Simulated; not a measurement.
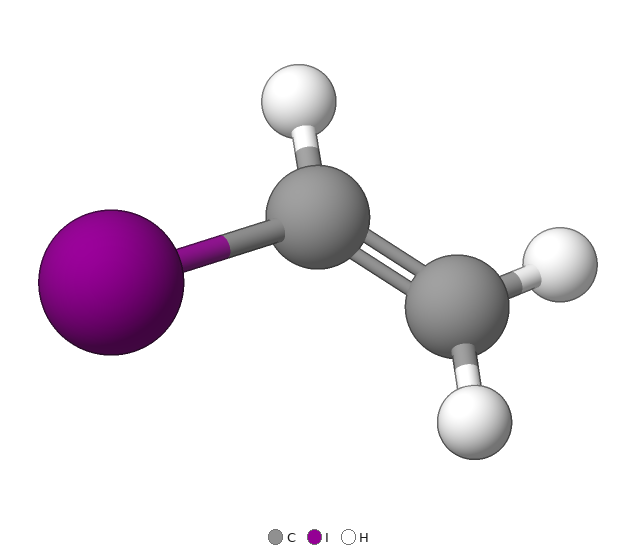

The computed structure is the end point of a PBE0-D4/def2-TZVP optimisation. No frequency run is at hand to confirm it as a minimum. Properties computed with RKS PBE0-D4/def2-TZVPP, core potentials on I.

Predict the main results.

The species is C2H3I (`C=CI`).
- HOMO energy (Kohn–Sham orbital): −7.09 eV
- LUMO energy (Kohn–Sham orbital): −0.61 eV
- HOMO–LUMO gap: 6.48 eV

Cost: the PBE0-D4/def2-TZVPP run behind this (6 atoms in its input) took 2.1 s of wall time on 2 threads of Arm Neoverse V1. The host was shared, so the time is rough. The program was a development build.
